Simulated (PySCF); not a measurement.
# Two runs on C7H16N2Si

System: C7H16N2Si.
Method of the first run: GIAO PBE0/pcSseg-1 NMR shielding, non-relativistic, gas phase (PySCF 2.14.0).

The geometry comes from this level: PBE0-D3(BJ)/def2-SVP. Text and figures count atoms from 1; the logs count them from 0 in places.

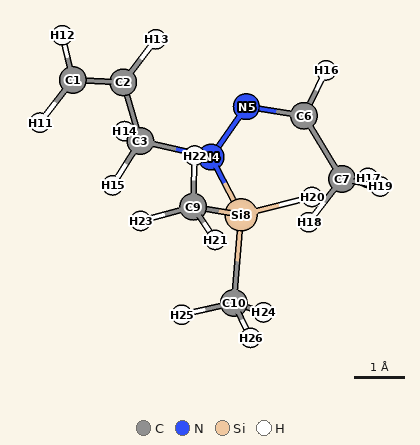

The structure (ball-and-stick view, seen at a tilt; atoms are numbered from 1 in the order of the input).

**The input, the first run**
```
{"job": {"kind": "nmr", "xc": "PBE0", "basis": "pcSseg-1"}, "charge": 0, "multiplicity": 1}
C      3.288171    -0.844708     1.171426
C      2.140089    -1.314216     0.683468
C      1.431384    -0.773521    -0.522880
N     -0.005755    -0.599692    -0.337459
N     -0.610001    -1.809168    -0.145723
C     -1.856286    -1.988233    -0.365098
C     -2.863199    -1.043491    -0.938717
Si    -0.579966     0.975725     0.253068
C      0.677851     1.726365     1.426038
C     -0.877137     2.186297    -1.153226
H      3.799762     0.009659     0.714017
H      3.766832    -1.295491     2.045037
H      1.640008    -2.168716     1.153088
H      1.584481    -1.460026    -1.375106
H      1.868383     0.192211    -0.826480
H     -2.195477    -3.011616    -0.156300
H     -3.541293    -1.596002    -1.606997
H     -2.372120    -0.250677    -1.522675
H     -3.488190    -0.561597    -0.170095
H     -1.842035     0.710098     1.002409
H      0.267035     2.658837     1.846308
H      0.909641     1.042419     2.255181
H      1.623617     1.976010     0.921376
H     -1.653618     1.841094    -1.851549
H      0.050966     2.334137    -1.728517
H     -1.185173     3.167575    -0.757467
```

The first line tells a small driver script what to run in PySCF; the rest is the geometry in Å.

Command:
```bash
OMP_NUM_THREADS=1 python <driver script> task.json out
```

Hardware: 1 CPU thread, shared host.

**Output (the first run)**
```
coarse grid: 21272 points
cycle   1  E = -674.5563579706  dE =  8.835e-01  |g| = 5.433e-01  |ddm| = 4.489e+00
cycle   2  E = -674.5546274692  dE =  1.731e-03  |g| = 5.518e-01  |ddm| = 9.446e-01
cycle   3  E = -674.6327503146  dE = -7.812e-02  |g| = 5.855e-02  |ddm| = 4.907e-01
cycle   4  E = -674.6330236961  dE = -2.734e-04  |g| = 4.809e-02  |ddm| = 8.133e-02
cycle   5  E = -674.6335377509  dE = -5.141e-04  |g| = 1.124e-02  |ddm| = 4.757e-02
cycle   6  E = -674.6335655199  dE = -2.777e-05  |g| = 3.375e-03  |ddm| = 1.344e-02
cycle   7  E = -674.6335681750  dE = -2.655e-06  |g| = 6.816e-04  |ddm| = 3.674e-03
final grid: 198320 points
cycle   8  E = -674.6899938827  dE = -6.476e-05  |g| = 1.010e-02  |ddm| = 4.283e-02
cycle   9  E = -674.6899829935  dE =  1.089e-05  |g| = 1.220e-02  |ddm| = 1.993e-02
cycle  10  E = -674.6900183222  dE = -3.533e-05  |g| = 2.827e-03  |ddm| = 1.227e-02
cycle  11  E = -674.6900202283  dE = -1.906e-06  |g| = 3.625e-04  |ddm| = 2.577e-03
cycle  12  E = -674.6900202506  dE = -2.234e-08  |g| = 1.702e-04  |ddm| = 3.894e-04
cycle  13  E = -674.6900202566  dE = -6.015e-09  |g| = 5.139e-05  |ddm| = 1.708e-04
cycle  14  E = -674.6900202572  dE = -5.145e-10  |g| = 1.287e-05  |ddm| = 4.329e-05
converged SCF energy = -674.6900202572

GIAO shielding tensors (ppm)
atom      isotropic    diamagn.    paramagn.     s11        s22        s33       span
  0 C       63.387     254.255    -190.868    -48.731     80.719    158.172    206.903
  1 C       36.044     257.813    -221.769    -90.642     36.690    162.083    252.725
  2 C      126.680     246.230    -119.550    109.309    120.627    150.104     40.795
  3 N      139.201     332.274    -193.072     58.960    158.552    200.092    141.132
  4 N     -143.479     326.529    -470.008   -462.966   -140.863    173.394    636.360
  5 C       41.236     252.249    -211.013    -65.877     65.517    124.067    189.945
  6 C      164.620     254.083     -89.463    147.780    166.961    179.119     31.339
  7 Si     356.177     884.909    -528.732    311.203    374.896    382.433     71.230
  8 C      184.253     257.370     -73.117    177.188    183.938    191.632     14.444
  9 C      183.747     257.219     -73.472    172.233    188.313    190.694     18.460
 10 H       26.053      31.264      -5.211     22.172     25.984     30.004      7.832
 11 H       25.999      27.837      -1.837     22.955     25.244     29.799      6.844
 12 H       24.318      31.926      -7.608     20.863     23.854     28.237      7.373
 13 H       27.630      31.193      -3.563     22.935     27.222     32.733      9.798
 14 H       28.058      35.147      -7.088     25.005     27.971     31.199      6.194
 15 H       24.543      29.981      -5.438     20.793     25.651     27.185      6.391
 16 H       29.698      27.970       1.728     25.691     27.324     36.078     10.387
 17 H       29.042      34.480      -5.437     24.480     29.546     33.101      8.620
 18 H       29.349      31.131      -1.783     25.326     28.492     34.228      8.902
 19 H       26.586      34.213      -7.627     22.889     26.854     30.017      7.128
 20 H       31.402      30.925       0.477     26.832     28.560     38.813     11.981
 21 H       30.767      33.604      -2.838     25.977     29.269     37.054     11.076
 22 H       30.983      34.102      -3.119     27.651     29.515     35.784      8.133
 23 H       30.757      31.968      -1.211     25.746     29.250     37.274     11.529
 24 H       30.822      32.993      -2.171     26.833     29.513     36.120      9.287
 25 H       31.303      30.439       0.865     26.882     28.450     38.578     11.696
```

For the second run the input was changed thus:
```diff
-"xc": "PBE0"
+"xc": "PBE"
+"pop": false
```

What does this change do to the results?

The total energies belong to different methods, so their difference says nothing on which is more stable or more accurate. The HOMO goes from −5.79 to −4.57 eV. The LUMO goes from 0.27 to −0.77 eV. Of all shieldings, the largest change is that of Si8, by −16.0 ppm. The functional changes from PBE0 to PBE. Exact exchange removes part of the self-interaction error of semilocal functionals, which pushes filled and empty levels apart. The SCF takes 16 iterations against 14.

**Output, shortened to warnings, some set-up lines, iterations and results (the second run)**
```
coarse grid: 21272 points
[...]
cycle   1  E = -674.3728204734  dE =  6.828e-01  |g| = 8.035e-01  |ddm| = 4.576e+00
cycle   2  E = -674.1875723335  dE =  1.852e-01  |g| = 1.137e+00  |ddm| = 1.851e+00
cycle   3  E = -674.5420578799  dE = -3.545e-01  |g| = 1.030e-01  |ddm| = 1.175e+00
cycle   4  E = -674.5428134081  dE = -7.555e-04  |g| = 9.054e-02  |ddm| = 1.918e-01
cycle   5  E = -674.5447931951  dE = -1.980e-03  |g| = 2.636e-02  |ddm| = 9.962e-02
[... 6 lines ...]
cycle  12  E = -674.6223657966  dE = -2.160e-05  |g| = 8.523e-04  |ddm| = 8.397e-03
cycle  13  E = -674.6223658818  dE = -8.517e-08  |g| = 5.483e-04  |ddm| = 1.080e-03
cycle  14  E = -674.6223659518  dE = -7.002e-08  |g| = 9.744e-05  |ddm| = 4.856e-04
cycle  15  E = -674.6223659538  dE = -1.976e-09  |g| = 4.414e-05  |ddm| = 1.204e-04
cycle  16  E = -674.6223659543  dE = -4.659e-10  |g| = 1.475e-05  |ddm| = 5.097e-05
converged SCF energy = -674.6223659543

GIAO shielding tensors (ppm)
atom      isotropic    diamagn.    paramagn.     s11        s22        s33       span
  0 C       61.042     253.606    -192.564    -44.408     74.685    152.850    197.259
  1 C       33.005     257.055    -224.050    -87.286     30.059    156.241    243.527
  2 C      119.621     247.543    -127.922    100.790    113.877    144.196     43.406
  3 N      126.704     331.905    -205.201     50.167    144.821    185.124    134.957
  4 N     -137.197     327.557    -464.754   -434.714   -136.858    159.982    594.696
  5 C       41.298     252.257    -210.959    -57.114     63.635    117.374    174.488
  6 C      159.963     254.202     -94.238    142.332    162.599    174.959     32.627
  7 Si     340.152     886.170    -546.018    293.414    359.685    367.357     73.942
  8 C      179.857     256.365     -76.508    172.705    179.705    187.162     14.457
  9 C      179.358     256.275     -76.917    167.326    183.663    187.084     19.757
 10 H       26.028      31.443      -5.415     22.253     26.130     29.701      7.448
 11 H       25.988      27.829      -1.840     23.080     25.388     29.497      6.416
 12 H       24.245      32.053      -7.808     20.878     23.775     28.082      7.204
 13 H       27.425      31.068      -3.643     22.915     27.144     32.216      9.301
 14 H       27.867      35.388      -7.521     24.996     27.568     31.038      6.042
 15 H       24.548      29.974      -5.427     20.753     25.514     27.376      6.623
 16 H       29.633      27.762       1.871     25.852     27.461     35.587      9.734
 17 H       28.926      34.843      -5.917     24.633     29.418     32.728      8.095
 18 H       29.177      31.193      -2.016     25.336     28.379     33.815      8.479
 19 H       26.300      34.400      -8.099     22.654     26.681     29.567      6.912
 20 H       31.303      30.888       0.415     26.931     28.630     38.347     11.417
 21 H       30.666      33.569      -2.902     26.051     29.299     36.649     10.598
 22 H       30.880      34.088      -3.207     27.704     29.553     35.383      7.679
 23 H       30.672      31.972      -1.300     25.895     29.279     36.842     10.946
 24 H       30.746      32.980      -2.235     27.000     29.552     35.685      8.684
 25 H       31.192      30.410       0.783     26.932     28.491     38.153     11.220
```

**The two runs side by side**

| quantity | the first run | the second run |
| --- | --- | --- |
| outcome | converged | converged |
| total energy (hartree) | −674.690020 | −674.622366 |
| HOMO (eV) | −5.79 | −4.57 |
| LUMO (eV) | 0.27 | −0.77 |
| dipole moment (D) | 1.75 | 1.73 |
| shielding of C3 (ppm) | 126.7 | 119.6 |
| shielding of N4 (ppm) | 139.2 | 126.7 |
| shielding of N5 (ppm) | −143.5 | −137.2 |
| shielding of C7 (ppm) | 164.6 | 160.0 |
| shielding of Si8 (ppm) | 356.2 | 340.2 |
| shielding of C9 (ppm) | 184.3 | 179.9 |
| shielding of C10 (ppm) | 183.7 | 179.4 |
| SCF iterations | 14 | 16 |
| basis functions | 257 | 257 |
| wall time (shared host) | 66 s | 75 s |

Hardware for the timed runs behind this: one thread of Arm Neoverse V2. The machines were shared with other jobs.
